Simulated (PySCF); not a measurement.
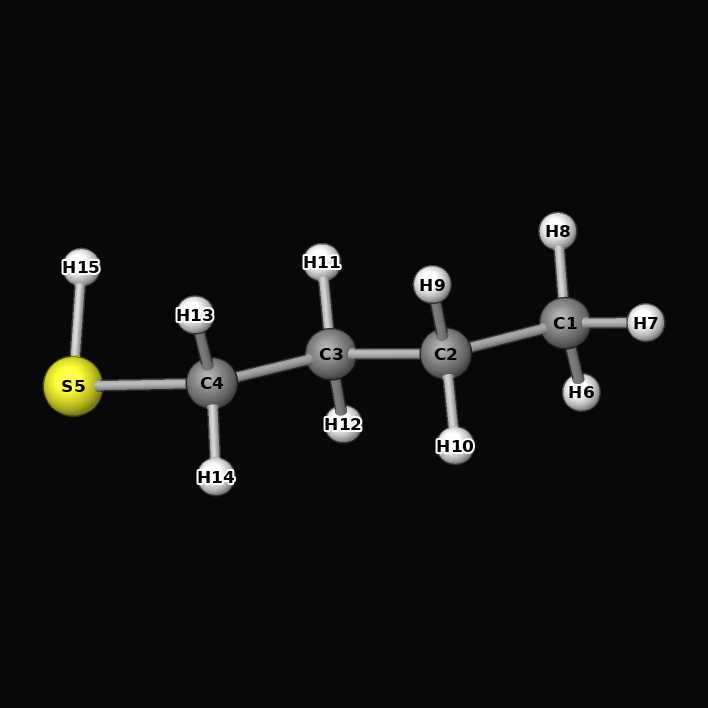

The questions are on ESP-fitted charges. The computed structure is the end point of a GFN2-xTB optimisation. No frequency run is at hand to confirm it as a minimum. Level of theory: PBE0/pcSseg-1, gas phase (PySCF 2.14.0).

Q: Which atom carries the highest charge (most positive or least negative)?

A: C2 (0.35 e).

Q: And the lowest?

A: S5 (−0.36 e).

List the ESP-fitted charges.

```json
{"atom": "C1", "value (e)": "−0.33"}
{"atom": "C2", "value (e)": "0.35"}
{"atom": "C3", "value (e)": "0.10"}
{"atom": "C4", "value (e)": "−0.16"}
{"atom": "S5", "value (e)": "−0.36"}
{"atom": "H6", "value (e)": "0.07"}
{"atom": "H7", "value (e)": "0.07"}
{"atom": "H8", "value (e)": "0.06"}
{"atom": "H9", "value (e)": "−0.08"}
{"atom": "H10", "value (e)": "−0.10"}
{"atom": "H11", "value (e)": "−0.02"}
{"atom": "H12", "value (e)": "−0.04"}
{"atom": "H13", "value (e)": "0.05"}
{"atom": "H14", "value (e)": "0.16"}
{"atom": "H15", "value (e)": "0.21"}
```

The PBE0/pcSseg-1 NMR shielding run behind this (15 atoms in its input) needed 14 s of wall time on one thread (processor not recorded).
